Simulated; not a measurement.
# Electrostatic potential of five layers of 1T-SrCl₂

Five layers of 1T-SrCl₂ between vacuum on both sides (LDA, 12 × 12 k-points in the plane). The curve is the electrostatic potential energy of an electron, averaged over planes parallel to the surface; zero is the valence edge.

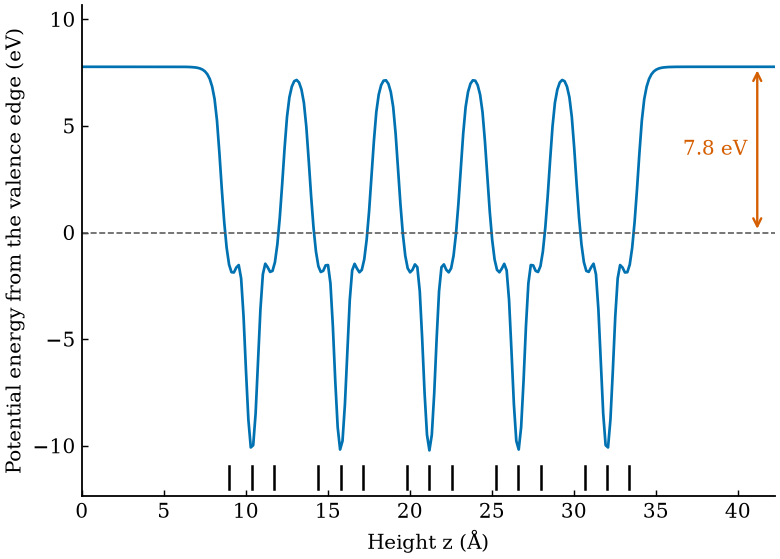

Away from the layers the potential is flat, and its height above the valence edge is the ionisation energy: 7.8 eV on both faces. The ticks at the foot mark the 15 atomic layers, 24.4 Å from the first to the last. Near the atoms the curve depends on how their cores are smoothed; only its flat parts count here. LDA puts the valence edge too high as a rule, so measured ionisation energies tend to be larger. Whether such a sheet can be made isn't tested here.

Values given without a source come from calculations.

The run (SCF, bands and DOS, LDA, SrCl2, 15 atoms, k-mesh 12×12×1, cutoff 420 eV) took 1.8 min on 4 threads of Arm Neoverse V1, shared host.
